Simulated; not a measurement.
# What KTaSe3 (model cell, started as cubic perovskite with Ta in the octahedra) distorts into

Aim: this structure of KTaSe3 (model cell, started as cubic perovskite with Ta in the octahedra) is to be tested for unstable modes, and one is followed downhill.

Calculated with an electronic-structure code; DFT LDA, scalar-relativistic, plane waves, PAW; PAW set soft_1.

The structure was built from a prototype and need not be the compound's stable phase.

## (1) Set-up

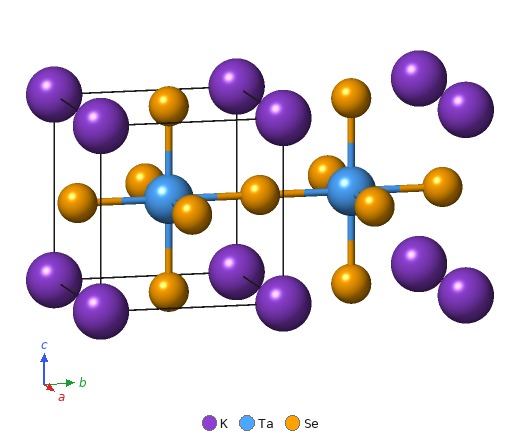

Start, viewed slightly off an axis; potassium purple, tantalum blue, selenium orange. 1×2×1 cells are drawn. Some periodic images of atoms are drawn too.

## (2) Response at finite wavevector

The cell comes from relaxations at this level that are not shown. Stability and thermal properties need the whole zone. Linear response on a 2×2×2 q mesh gives force constants as far as a supercell of that size would.

The input, input.yaml:

```yaml
crystal:
  lattice:
    - [4.998906978, 0.0, 0.0]
    - [0.0, 4.998906978, 0.0]
    - [0.0, 0.0, 4.998906978]
  atoms:
    - { symbol: K, position: [0.0, 0.0, 0.0] }
    - { symbol: Ta, position: [0.5, 0.5, 0.5] }
    - { symbol: Se, position: [0.5, 0.5, 0.0] }
    - { symbol: Se, position: [0.5, 0.0, 0.5] }
    - { symbol: Se, position: [0.0, 0.5, 0.5] }
kpoints:
  mp_grid: { grid: [8, 8, 8] }
hamiltonian:
  xc: lda
  pseudopotentials: { kind: paw, paw: { folder: soft_1 }, xc_functional: pbe }
scf:
  occupations: { method: methfessel_paxton, width: 0.2 }
output:
  eigenvalues: true
phonons:
  method: dfpt
  qmesh: [2, 2, 2]
  temperatures: { t_max: 1000, t_step: 50 }
  qpath:
    path:
      - [[0.0, 0.0, 0.0], [0.0, 0.5, 0.0], [0.5, 0.5, 0.0], [0.0, 0.0, 0.0], [0.5, 0.5, 0.5], [0.0, 0.5, 0.0]]
      - [[0.5, 0.5, 0.5], [0.5, 0.5, 0.0]]
    npoints: 10
```

The run is started by

```
$ dft run input.yaml --threads 4 --pin off --max-ram 16384MiB --backend cpu --events-out ev --progress --plain --runs-dir out
```

Numbers of over 12 decimals in the logs are rounded to 6 here.

Log:

```text
Engine: dft, aarch64-unknown-linux-gnu
Pseudopotentials: kind: paw
Pseudopotential: K, paw, valence charge 9, recommended cutoff 420 eV (normal), soft_1/K.paw
Pseudopotential: Ta, paw, valence charge 13, recommended cutoff 420 eV (normal), soft_1/Ta.paw
Pseudopotential: Se, paw, valence charge 16, recommended cutoff 420 eV (normal), soft_1/Se.paw
Functional definition: SPW92
  exchange = slater_x
  correlation = pw_c
Crystal: 5 atoms, lattice volume = 124.918 Å³
Basis set: ecut = 420 eV, 2469 PW (Γ), exchange–correlation on 72×72×72 points (8 copies of the dense FFT grid, shifted against one another)
Bands: 42, of which v1, the nominal top of the filled ones, is band 35 counted from 1 (34 counted from 0)
Symmetry: 48 space group operations
k-points: 35 of 512
Non-local potential: K, projectors of the file, l = 0: 3, l = 1: 2, l = 2: 2
Non-local potential: Ta, projectors of the file, l = 0: 3, l = 1: 2, l = 2: 2, l = 3: 1
Non-local potential: Se, projectors of the file, l = 0: 2, l = 1: 2, l = 2: 3, l = 3: 1
PAW form: soft (Blöchl's): semilocal exchange-correlation on the pseudo side does not see the compensation charge
PAW frozen core: K, regenerated for the run's functional, and the local potential with it (the file was generated under x = pbe(κ = 0.804, μ = 0.219515), c = pbe(β = 0.066725))
PAW frozen core: Ta, regenerated for the run's functional, and the local potential with it (the file was generated under x = pbe(κ = 0.804, μ = 0.219515), c = pbe(β = 0.066725))
PAW frozen core: Se, regenerated for the run's functional, and the local potential with it (the file was generated under x = pbe(κ = 0.804, μ = 0.219515), c = pbe(β = 0.066725))
PAW one-centre angular grid: K, 110 points (default); XC on 64 Gauss nodes
PAW one-centre angular grid: Ta, 590 points (default); XC on 64 Gauss nodes
PAW one-centre angular grid: Se, 590 points (default); XC on 64 Gauss nodes
Initial density: superposition of atomic densities (chi_scale 0.1, normalization cell, long waves kept (reshape's long-wave potential 0.00 eV rms))
Initial wavefunctions: pseudopotential atomic-orbital guess
Functional: x = slater, c = lda
SCF iter   1: F=—  HF=-27334.667826 eV  |F-HF|=—  |Δ(HF+E_count)|=         —  Δρ=4.68e-2  dr2=4.82e0  ethr=3.10e-3  ⟨swp⟩=7.5  Hψ=5542  notcnv=0
preconditioner: auto → Kerker (q_TF=auto, 2.477 Å⁻¹)  [metal: Δε(μ)=0.057 eV  Ē_g=10.276 eV  σ=0.200 eV  W_gap=0.24  n_scr=26 (ndim 8)  ℏωp=18.2 eV  f_vac=0.008  D(μ)=3.45/eV (n_scr^D=26)]
SCF iter   2: F=—  HF=-27333.747794 eV  |F-HF|=—  |Δ(HF+E_count)|=   9.20e-1  S|Δr|=    0.00e0  Δρ=2.40e-2  dr2=1.29e0  ethr=3.10e-3  ⟨swp⟩=2.1  Hψ=2224  notcnv=0  defer=56
SCF iter   3: F=—  HF=-27333.344664 eV  |F-HF|=—  |Δ(HF+E_count)|=   4.03e-1  S|Δr|=    0.00e0  Δρ=5.89e-3  dr2=9.96e-2  ethr=1.84e-3  ⟨swp⟩=2.4  Hψ=2180  notcnv=0  defer=56
SCF iter   4: F=—  HF=-27333.312569 eV  |F-HF|=—  |Δ(HF+E_count)|=   3.21e-2  S|Δr|=    0.00e0  Δρ=3.05e-3  dr2=3.67e-2  ethr=1.42e-4  ⟨swp⟩=2.0  Hψ=2892  notcnv=0  defer=57
SCF iter   5: F=—  HF=-27333.295161 eV  |F-HF|=—  |Δ(HF+E_count)|=   1.74e-2  S|Δr|=    0.00e0  Δρ=1.42e-3  dr2=5.37e-3  ethr=5.25e-5  ⟨swp⟩=2.2  Hψ=2559  notcnv=0  defer=57
SCF iter   6: F=—  HF=-27333.293290 eV  |F-HF|=—  |Δ(HF+E_count)|=   1.87e-3  S|Δr|=    0.00e0  Δρ=3.59e-4  dr2=2.83e-4  ethr=7.67e-6  ⟨swp⟩=2.0  Hψ=1915  notcnv=0  defer=57
SCF iter   7: F=—  HF=-27333.293276 eV  |F-HF|=—  |Δ(HF+E_count)|=   1.39e-5  S|Δr|=    0.00e0  Δρ=1.28e-4  dr2=3.76e-5  ethr=4.05e-7  ⟨swp⟩=2.0  Hψ=1896  notcnv=0  defer=57
SCF iter   8: F=—  HF=-27333.293276 eV  |F-HF|=—  |Δ(HF+E_count)|=   1.45e-7  S|Δr|=    0.00e0  Δρ=3.42e-5  dr2=2.84e-6  ethr=5.36e-8  ⟨swp⟩=2.0  Hψ=1689  notcnv=0  defer=57
SCF iter   9: F=—  HF=-27333.293275 eV  |F-HF|=—  |Δ(HF+E_count)|=   3.19e-7  S|Δr|=    0.00e0  Δρ=1.02e-5  dr2=2.48e-7  ethr=4.06e-9  ⟨swp⟩=2.0  Hψ=2588  notcnv=0  defer=57
SCF iter  10: F=—  HF=-27333.293275 eV  |F-HF|=—  |Δ(HF+E_count)|=   4.86e-8  S|Δr|=    0.00e0  Δρ=2.95e-6  dr2=1.15e-8  ethr=3.54e-10  ⟨swp⟩=2.3  Hψ=2390  notcnv=0  defer=57
SCF iter  11: F=—  HF=-27333.293275 eV  |F-HF|=—  |Δ(HF+E_count)|=   5.96e-9  S|Δr|=    0.00e0  Δρ=5.50e-7  dr2=4.39e-10  ethr=1.64e-11  ⟨swp⟩=2.0  Hψ=1595  notcnv=0  defer=57
SCF iter  12: F=—  HF=-27333.293275 eV  |F-HF|=—  |Δ(HF+E_count)|=  2.29e-10  S|Δr|=    0.00e0  Δρ=1.57e-7  dr2=3.19e-11  ethr=1.00e-12  ⟨swp⟩=2.4  Hψ=2584  notcnv=0  defer=57
SCF iter  13: F=-27333.293275 eV  HF=-27333.293275 eV  |F-HF|=0.00e0  |Δ(HF+E_count)|=  3.64e-12  S|Δr|=    0.00e0  Δρ=3.29e-8  dr2=8.87e-13  ethr=1.00e-12  ⟨swp⟩=11.2  Hψ=7804  notcnv=0
SCF 1 converged in 13 iterations: F = -27333.293275 eV  dr2 = 8.87e-13
  greatest PAW one-centre occupation: 1.000 electrons in one spin orbital (limit 2), on the Se atom at site 3 (counted from 0), in its partial waves of l = 2
Initial density: read from a saved state, or passed on in memory by an earlier SCF of this step, an earlier step, the calling program or the single point that the run made first
iter 1 solved again at ethr=2.21e-7 eV; its pass at ethr=3.10e-3 eV (dr2=1.55e-4 eV) is discarded
SCF iter   1: F=—  HF=-27333.293275 eV  |F-HF|=—  |Δ(HF+E_count)|=         —  Δρ=1.01e-6  dr2=9.99e-10  ethr=2.21e-7  ⟨swp⟩=3.0  Hψ=8588  notcnv=0
eigensolver tolerance schedule: the retry pair's looser diagonalisation over-reported the residual by 154956.17 of it (diagonalisation noise at an unbounded share of the residual, at the tolerance the schedule requests for it); recorded, not acted on — ethr = c·dr2/N_el stays at c = 1.0e-1
preconditioner: auto → LDOS  [metal: Δε(μ)=0.071 eV  Ē_g=10.180 eV  σ=0.200 eV  W_gap=0.30  n_scr=26 (ndim 8)  ℏωp=18.2 eV  f_vac=0.042  D(μ)=3.59/eV (n_scr^D=26)  β→1.0]
SCF iter   2: F=—  HF=-27333.293275 eV  |F-HF|=—  |Δ(HF+E_count)|=   6.53e-7  S|Δr|=    0.00e0  Δρ=1.12e-6  dr2=1.33e-9  ethr=1.43e-12  ⟨swp⟩=3.9  Hψ=4240  notcnv=0
SCF iter   3: F=—  HF=-27333.293275 eV  |F-HF|=—  |Δ(HF+E_count)|=  3.46e-10  S|Δr|=    0.00e0  Δρ=5.55e-7  dr2=3.18e-10  ethr=1.43e-12  ⟨swp⟩=2.0  Hψ=2426  notcnv=0
SCF iter   4: F=—  HF=-27333.293275 eV  |F-HF|=—  |Δ(HF+E_count)|=  4.00e-11  S|Δr|=    0.00e0  Δρ=3.95e-7  dr2=1.49e-10  ethr=1.00e-12  ⟨swp⟩=1.0  Hψ=1470  notcnv=0
SCF iter   5: F=-27333.293275 eV  HF=-27333.293275 eV  |F-HF|=3.64e-12  |Δ(HF+E_count)|=  5.09e-11  S|Δr|=    0.00e0  Δρ=2.58e-8  dr2=1.21e-12  ethr=1.00e-12  ⟨swp⟩=3.1  Hψ=4802  notcnv=0
SCF 2 converged in 5 iterations: F = -27333.293275 eV  dr2 = 1.21e-12
  greatest PAW one-centre occupation: 1.000 electrons in one spin orbital (limit 2), on the Se atom at site 4 (counted from 0), in its partial waves of l = 2
phonons: the bands overlap, so this run is a metal and interpolates without the dipole-dipole term. If the crystal is really an insulator or semiconductor, its LO-TO splitting is missing
NSCF: frozen V_eff on 35 k-points
NSCF: frozen V_eff on 125 k-points
DFPT response loops at q = (0, 0, 0) (fractional): preconditioner auto → Kerker (q_TF=auto, 2.477 Å⁻¹) (partly filled bands, converged f_vac=0.042); β = 1.00, the filter's whole step (`scf.mixing.beta` (0.50) is not read by the response loops under this deck's `scf.mixing.preconditioner`; to damp them name `kerker` or `kerker_dos`, under which they read `scf.mixing.beta`, and type it under 1.00, their step now; both keys bind the ground state too); Broyden in place of MSR1
NSCF: frozen V_eff on 250 k-points
DFPT response loops at q = (0, 0, -0.5) (fractional): mixed as the last ones told, above
NSCF: frozen V_eff on 250 k-points
DFPT response loops at q = (0, -0.5, -0.5) (fractional): mixed as the last ones told, above
NSCF: frozen V_eff on 250 k-points
DFPT response loops at q = (-0.5, -0.5, -0.5) (fractional): mixed as the last ones told, above
SCF converged after 13 iterations
Stability not checked: this state was not tested for a lower state beside it, because cold or Methfessel-Paxton smearing, or corrected tetrahedra, fill the levels in a way that the test cannot read (fill_not_monotonic; see scf.lower_state_search)
Free energy (F): -27333.293275 eV
Harris-Foulkes:  -27333.293275 eV  (|F-HF|=0.00e0)
Internal energy: -27333.281853 eV  (E = F + TS)
E sigma→0 (E₀):  -27333.290420 eV
Entropy (-TS):   -0.011422 eV (-2.284 meV/atom)
Fermi energy:    8.278294 eV
Step filling:    the computed levels leave a gap of 0.0714 eV = 0.4 smearing widths at the electron count; against every level under it full and every level over it empty, smearing changes F+E_penalty+E_count by -2.560 meV and its σ→0 estimate by +0.295 meV
--- Per-component energies (eV) ---
  E_band       = -1468.784412
  E_kinetic    = 983.652233
  E_local      = -10023.614348  (includes V_loc(G=0)·N_el)
  E_nonlocal   = -1042.091053
  E_hartree    = 5002.893353
  E_xc         = -706.878236
  E_vxc        = -670.917186  (∫ρ·V_xc dr)
  E_paw        = -14938.060107  (= ΣΔE_a)
  E_vpaw       = -721.599687  (= ΣTr[D̂ρ^β])
  E_aug_tail   = -0.001027  (compensation charges beyond the density's cutoff)
  E_ewald      = -6616.351246
  E_core_change = 7.168577  (= ΣΔE_core)
  E_smearing   = -0.011422  (= −TS)
  E_closure    = 0.000000  (closes the sum)
  Σ components = -27333.293275   (vs F -27333.293275, Δ=0.00e0)
--- Band table (eV; the first three rows and the last of 35) ---
  k-point 0: bands = [... 31 lower, 6.9847, 7.4134, 7.4134, 7.4134, 7.7858, 7.7858, 7.7858, 9.8038, ... 3 higher]
  k-point 1: bands = [... 31 lower, 6.8767, 7.1222, 7.4227, 7.4874, 7.4874, 8.3395, 8.3395, 9.8178, ... 3 higher]
  k-point 2: bands = [... 31 lower, 6.2446, 6.6428, 7.4457, 7.4753, 7.4753, 9.2217, 9.2217, 9.8428, ... 3 higher]
  k-point 34: bands = [... 31 lower, 3.6641, 8.5047, 8.5047, 8.5047, 10.4980, 10.4980, 10.4980, 11.5624, ... 3 higher]
--- Phonons (Γ-DFPT): 4 representative perturbations + reference (Σ response iterations 13) ---
  ASR residual: 3.631e-5 → 0.000e0 eV/Å²; symmetrization residual: 5.595e-6 eV/Å²
  ASR residual per site (eV/Å²): 1.09e-5 4.12e-6 3.63e-5 3.63e-5 3.63e-5
  Γ frequencies (cm⁻¹): 0.00 0.00 0.00 45.85 45.85 45.85 61.21 61.21 61.21 80.42 80.42 80.42 230.71 230.71 230.71
--- Phonons (arbitrary-q DFPT): 4 irreducible q on the 2×2×2 mesh ---
  q = [0.0000, 0.0000, 0.0000] (star 1, of the zone-centre solve; hermiticity 8.94e-7, symmetrization 8.25e-12): -0.00 -0.00 0.00 45.85 45.85 45.85 61.21 61.21 61.21 80.42 80.42 80.42 230.71 230.71 230.71
  q = [0.0000, 0.0000, -0.5000] (star 3, 9 solved perturbations in 975 linear systems a pass and spin channel, the states on 125 of 512 k-point pairs; hermiticity 5.75e-7, symmetrization 1.16e-12): 13.03 13.03 58.79 58.79 66.56 66.56 74.00 75.70 91.76 94.53 94.53 148.07 229.36 229.36 263.67
  q = [0.0000, -0.5000, -0.5000] (star 3, 9 solved perturbations in 975 linear systems a pass and spin channel, the states on 125 of 512 k-point pairs; hermiticity 1.18e-6, symmetrization 2.43e-12): -45.35 -19.39 65.02 65.02 71.03 85.78 89.67 89.67 91.11 91.11 128.08 149.50 149.50 228.32 284.77
  q = [-0.5000, -0.5000, -0.5000] (star 1, 4 solved perturbations in 350 linear systems a pass and spin channel, the states on 125 of 512 k-point pairs; hermiticity 4.36e-7, symmetrization 6.96e-12): -126.59 -126.59 -48.78 -48.78 -48.78 71.25 71.25 71.25 128.10 128.10 128.10 149.59 149.59 149.59 302.07
  sum rule: each row above includes the acoustic sum rule's correction from the zone centre's row sums; it moved no ω² by more than (0.35 cm⁻¹)²
  mesh force constants: q→R imaginary residual 2.22e-18; ASR residual 3.631e-5 → 0.000e0 eV/Å²; symmetrization residual 1.066e-14 eV/Å²
  interpolated dispersion: 62 rows × 15 modes
  density of states and harmonic sums: on the 14×14×14 q-mesh, interpolated from the force constants of a 2×2×2 supercell (no non-analytic term)
  largest difference from the sums on the solved wave vectors: F 2.31e-1 eV, S 3.14e-4 and C_V 8.49e-5 eV/K
  zero-point energy: 0.095539 eV/cell   skipped modes (ω ≤ 0): 120, of them read as no rigid motion or as one in doubt: 117 (7.853e-1 modes/cell left out, lowest -126.59 cm⁻¹)   left out of the sums: 5.24e-2 of the cell's modes: C_V's classical limit lies that fraction below 3 k_B per atom; for a crystal, a wire or a layer, F and S can be off by more, and a phonons.interpolated_qmesh denser along its periods is the remedy for the sampling
```

Run time: 7.8 min. Hardware: 4 threads of Arm Neoverse V1, shared host; peak memory 1.8 GiB.

Numbers from this step:

```
volume per atom                                         : 24.98 Å³
gap on the k-mesh                                       : 0 eV
sum-rule residual before enforcement                    : 3.63e-5 eV/Å²
lowest frequency on the path                            : -126.6 cm⁻¹
point group                                             : m-3m
highest frequency on the path or at a solved wavevector : 302.9 cm⁻¹
highest optical mode at the zone centre (no LO-TO term) : 230.7 cm⁻¹
lowest optical zone-centre mode                         : 45.85 cm⁻¹
lowest mode on the q mesh (acoustic modes at Γ apart)   : -126.6 cm⁻¹
```

Frequencies (cm⁻¹) solved at each irreducible wavevector; negative means imaginary. Frequencies by wavevector, by row:

```
q in reciprocal lattice units  star  mode 1  mode 2  mode 3  mode 4  mode 13  mode 14  mode 15
                        0 0 0     1       0       0       0    45.9    230.7    230.7    230.7
                     0 0 -0.5     3      13      13    58.8    58.8    229.4    229.4    263.7
                  0 -0.5 -0.5     3   -45.4   -19.4      65      65    149.5    228.3    284.8
               -0.5 -0.5 -0.5     1  -126.6  -126.6   -48.8   -48.8    149.6    149.6    302.1
```

Interpolated from a 2×2×2 q mesh. Phonon branches along the path, in cm⁻¹:

| point | branch 1 | branch 2 | branch 3 | branch 4 | branch 12 | branch 13 | branch 14 | branch 15 |
| --- | --- | --- | --- | --- | --- | --- | --- | --- |
| Γ | 0 | 0 | 0 | 46 | 80 | 231 | 231 | 231 |
| X | 13 | 13 | 59 | 59 | 148 | 229 | 229 | 264 |
| M | -45 | -19 | 65 | 65 | 150 | 150 | 228 | 285 |
| Γ | 0 | 0 | 0 | 46 | 80 | 231 | 231 | 231 |
| R | -127 | -127 | -49 | -49 | 150 | 150 | 150 | 302 |
| X | 13 | 13 | 59 | 59 | 148 | 229 | 229 | 264 |
| jump to R | -127 | -127 | -49 | -49 | 150 | 150 | 150 | 302 |
| M | -45 | -19 | 65 | 65 | 150 | 150 | 228 | 285 |

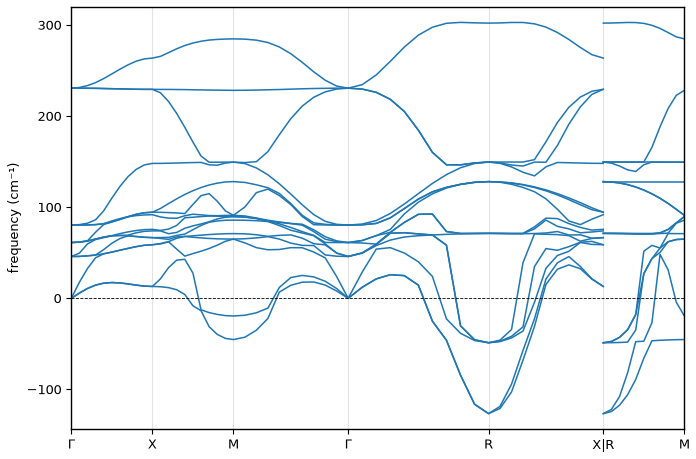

Phonon branches along the path.

Symmetry leaves 4 wavevectors to solve. The lowest mode among them, the acoustic zeros apart, lies at q = (-0.5, -0.5, -0.5) and is imaginary, 126.6i cm⁻¹, so the energy falls along it.

## (3) The mode frozen in, largest atomic shift 0 Å

The mode followed lies at q = (-0.5, -0.5, -0.5) with frequency 126.6i cm⁻¹ and is 2-fold degenerate, the softest among the wavevectors solved. At small amplitude the distorted cell has space group no. 140 by a symmetry search on the positions. The undistorted cell that holds it gives the zero of energy on the same k mesh.

System of this step: KTaSe3 (model cell, started as cubic perovskite with Ta in the octahedra). Symmetry: Pm-3m, No. 221, cubic system. Conventional cell: a = 4.999 Å, b = 4.999 Å, c = 4.999 Å, α = 90.00°, β = 90.00°, γ = 90.00°. Nearest to K lie 12 Se at 3.53 Å. Nearest to Ta lie 6 Se at 2.50 Å. Se has 2 Ta at 2.50 Å and 4 K at 3.53 Å nearest. Farther neighbours and most contacts between anions are not listed.

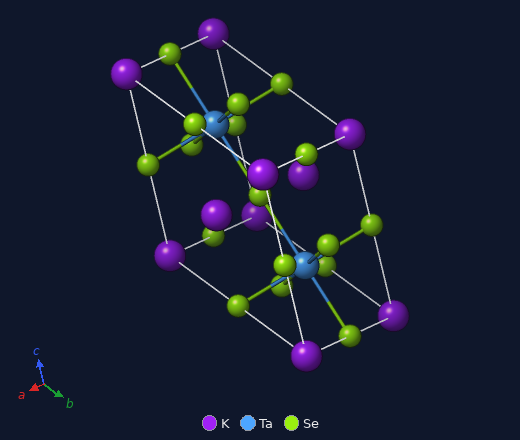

The cell of this step (potassium purple, tantalum blue, selenium green). Some periodic images of atoms are drawn too.

input.yaml, the sections that differ from step 2:

```yaml
crystal:
  lattice:
    - [4.998906978, 4.998906978, 0.0]
    - [4.998906978, 0.0, 4.998906978]
    - [4.998906978, 0.0, -4.998906978]
  atoms:
    - { symbol: K, position: [0.0, 0.0, 0.0] }
    - { symbol: K, position: [0.0, 0.5, 0.5] }
    - { symbol: Ta, position: [0.5, 0.25, 0.75] }
    - { symbol: Ta, position: [0.5, 0.75, 0.25] }
    - { symbol: Se, position: [0.5, 0.5, 0.5] }
    - { symbol: Se, position: [0.5, 0.0, 0.0] }
    - { symbol: Se, position: [0.0, 0.5, 0.0] }
    - { symbol: Se, position: [0.0, 0.0, 0.5] }
    - { symbol: Se, position: [0.5, 0.5, 0.0] }
    - { symbol: Se, position: [0.5, 0.0, 0.5] }
output:
  forces: true
  stress: true
  eigenvalues: true
# kpoints, hamiltonian, scf: as in step 2
# phonons: removed
```

Log:

```text
[...]
Crystal: 10 atoms, lattice volume = 249.836 Å³
Basis set: ecut = 420 eV, 4909 PW (Γ)
Bands: 84, of which v1, the nominal top of the filled ones, is band 70 counted from 1 (69 counted from 0)
Symmetry: 96 space group operations
[...]
k-points: 29 of 512
[...]
k-point 0: bands = [... 66 lower, 7.4352, 7.7835, 7.7835, 7.7835, 8.4961, 8.4961, 8.4961, 9.8268, ... 10 higher]
  k-point 1: bands = [... 66 lower, 7.5035, 7.9708, 7.9708, 8.0204, 8.3432, 8.3432, 8.4184, 10.1210, ... 10 higher]
  k-point 2: bands = [... 66 lower, 7.2618, 7.9793, 7.9793, 8.2101, 8.3449, 8.4937, 8.4937, 10.0309, ... 10 higher]
  k-point 28: bands = [... 66 lower, 6.4982, 6.4982, 7.5402, 7.5402, 9.2188, 9.2188, 10.1314, 10.1314, ... 10 higher]
[key lines of the parts left out:]
SCF converged after 10 iterations
Free energy (F): -54666.638005 eV
Fermi energy:    8.256866 eV
P = ⅓ Tr σ = -0.1008 GPa (-1.008 kbar)
```

Wall time 12 s (4 threads); peak memory 0.98 GiB; 46 s of CPU time.

Numbers from this step:

```
pressure                         : -0.1008 GPa
energy from the undistorted cell : 0 meV/atom
```

The run ends at a pressure of -0.10 GPa.

## (4) The mode frozen in, largest atomic shift 0.04 Å

The atoms are moved along the unstable eigenvector, the largest shift by 0.04 Å, with the cell fixed.

input.yaml, the sections that differ from step 3:

```yaml
crystal:
  lattice:
    - [4.998906978, 4.998906978, 0.0]
    - [4.998906978, 0.0, 4.998906978]
    - [4.998906978, 0.0, -4.998906978]
  atoms:
    - { symbol: K, position: [0.0, 0.0, 0.0] }
    - { symbol: K, position: [0.0, 0.5, 0.5] }
    - { symbol: Ta, position: [0.5, 0.25, 0.75] }
    - { symbol: Ta, position: [0.5, 0.75, 0.25] }
    - { symbol: Se, position: [0.5, 0.5, 0.5] }
    - { symbol: Se, position: [0.5, 0.0, 0.0] }
    - { symbol: Se, position: [-0.0080017492, 0.5040008746, 0.0040008746] }
    - { symbol: Se, position: [0.0080017492, -0.0040008746, 0.4959991254] }
    - { symbol: Se, position: [0.5, 0.4959991254, -0.0040008746] }
    - { symbol: Se, position: [0.5, 0.0040008746, 0.5040008746] }
# kpoints, hamiltonian, scf, output: as in step 3
```

Log:

```text
[...]
Crystal: 10 atoms, lattice volume = 249.836 Å³
Basis set: ecut = 420 eV, 4909 PW (Γ)
Bands: 84, of which v1, the nominal top of the filled ones, is band 70 counted from 1 (69 counted from 0)
Symmetry: 16 space group operations
[...]
k-points: 59 of 512
[...]
k-point 0: bands = [... 66 lower, 7.4300, 7.7866, 7.7866, 7.7875, 8.5096, 8.5096, 8.5343, 9.8225, ... 10 higher]
  k-point 1: bands = [... 66 lower, 7.5037, 7.9271, 7.9574, 8.0013, 8.3667, 8.3904, 8.4575, 10.1168, ... 10 higher]
  k-point 2: bands = [... 66 lower, 7.2652, 7.9363, 7.9709, 8.1794, 8.3788, 8.5105, 8.5470, 10.0363, ... 10 higher]
  k-point 58: bands = [... 66 lower, 6.4990, 6.4990, 7.5428, 7.5428, 9.2240, 9.2240, 10.1387, 10.1387, ... 10 higher]
[key lines of the parts left out:]
SCF converged after 11 iterations
Free energy (F): -54666.638172 eV
Fermi energy:    8.263922 eV
P = ⅓ Tr σ = 0.0215 GPa (0.215 kbar)
```

The job ended after 28 s (4 threads; peak memory 1.3 GiB).

Numbers from this step:

```yaml
pressure: 0.02151 GPa
energy_from_the_undistorted_cell: -0.342 meV/atom
```

The energy, extrapolated to zero smearing, is -0.34 meV/atom against the undistorted cell.

The run ends at a pressure of 0.02 GPa, with forces up to 0.042 eV/Å.

(Continued in part 2 of 3.)

[Logs are printed without paths, hosts, clocks, repeated set-up lines and the standing remarks that a program may print on its own settings, such as how far it seeks lower states.]

[Hosts, paths, dates, database ids (printed as entryN), source tags and the programs' standing remarks are cut or masked in the printed files.]
